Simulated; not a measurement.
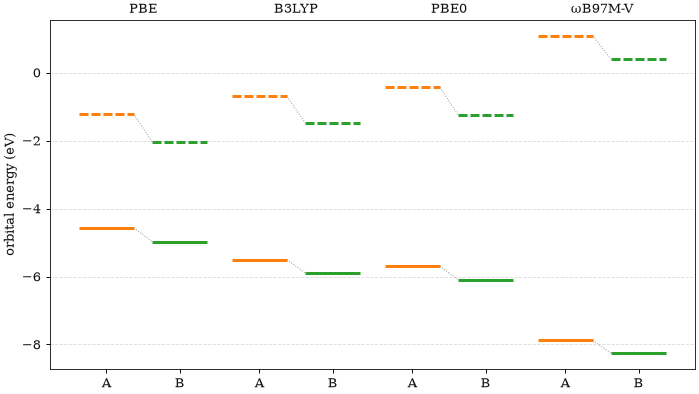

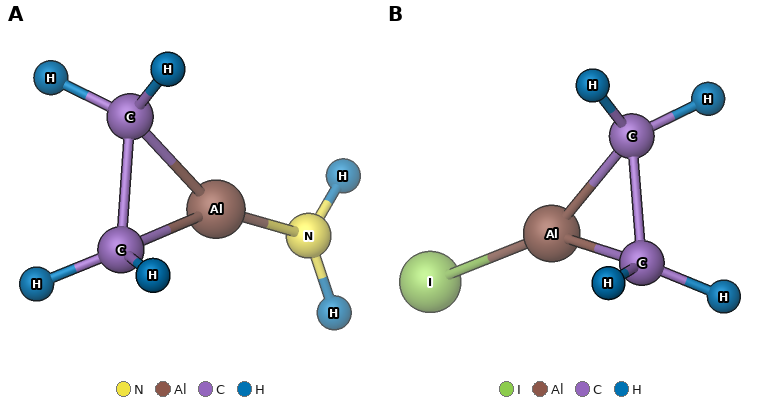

One change: A, C₂H₆AlN (SMILES [NH2][Al]1[CH2][CH2]1), becomes B, C₂H₄AlI (SMILES [I][Al]1[CH2][CH2]1). NH₂ on Al is replaced by I. HOMO (solid) and LUMO (dashed) computed in def2-TZVPP at PBE0-D4/def2-TZVP geometries, both minima by their frequencies, gas phase. Empty levels above zero depend strongly on the basis.

What does the change do to HOMO and LUMO?

Answer. PBE: the HOMO falls by 0.41 eV, the LUMO falls by 0.82 eV, and the separation goes from 3.34 to 2.93 eV. B3LYP: the HOMO falls by 0.39 eV, the LUMO falls by 0.78 eV, and the separation goes from 4.80 to 4.42 eV. PBE0: the HOMO falls by 0.40 eV, the LUMO falls by 0.83 eV, and the separation goes from 5.27 to 4.84 eV. ωB97M-V: the HOMO falls by 0.37 eV, the LUMO falls by 0.70 eV, and the separation goes from 8.97 to 8.65 eV.

Do the functionals agree on the effect?

Answer. They agree on the direction for both levels; the HOMO shift lies between −0.41 and −0.37 eV and the LUMO shift between −0.83 and −0.70 eV, while the separations themselves differ by up to 5.7 eV between functionals.

Known limits of this run: core potentials past krypton; spin-orbit coupling is left out, and with I it can shift these values.
